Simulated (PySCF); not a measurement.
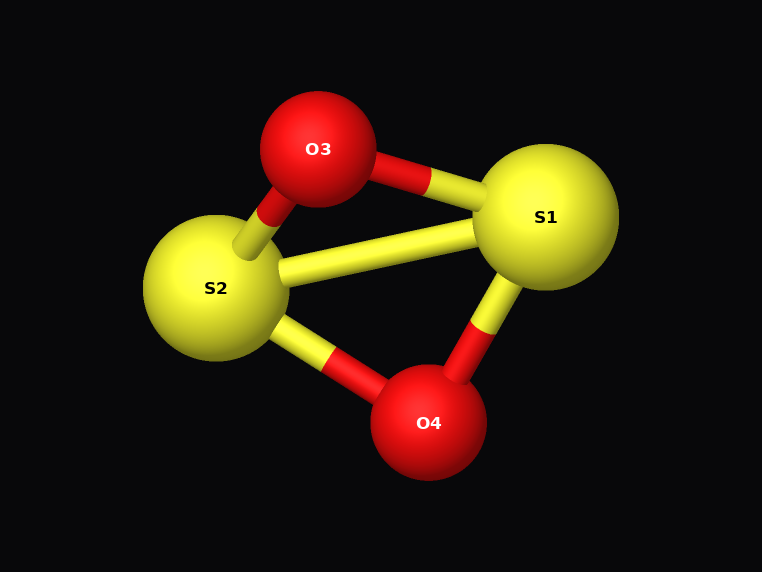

Every bond is drawn as one stick. Computed geometry: PBE0/def2-TZVP optimisation. Level of theory: PBE0/def2-TZVP (PySCF 2.14.0).

List the Mayer bond orders of S1–S2, S1–O3 (one bond of each equivalent set).

```
 bond  Mayer order  length (Å)
S1–S2         0.19       2.360
S1–O3         0.96       1.690
```

This isn't the lowest structure that the search found: a singlet minimum of C2h symmetry lies 213 kJ/mol lower at the level of the geometry.

Timing: one of the runs behind this, made with PySCF (4 atoms in its input), needed 39 s of wall time on 2 threads of Arm Neoverse V2. The host was shared with other jobs, which can slow a run.
